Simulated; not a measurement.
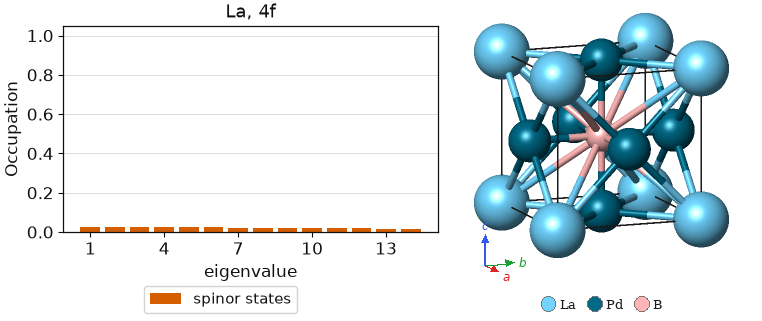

Eigenvalues of the local occupation matrix of the f shell (Löwdin-orthogonalised atomic projectors). The structure is drawn too.

System: LaBPd₃, space group Pm-3m, 5 atoms in the cell, MT3X type.

Method: DFT PBE, spin-orbit coupling, plane waves, PAW, 4×4×4 k mesh, 420 eV cutoff.

> How many states of the shell are filled, counting eigenvalues over 0.6?

Counting eigenvalues over 0.6 as filled, La has 0 filled f states (f⁰); the eigenvalues sum to 0.3.

The cell is at 31 GPa in this functional.

The PBE single point with spin-orbit coupling behind this (5 atoms in its input) took 1.7 min (wall time) on 8 threads of Arm Neoverse V1, with a peak memory of 2.4 GiB. The host was shared with other jobs. The program was a development build.
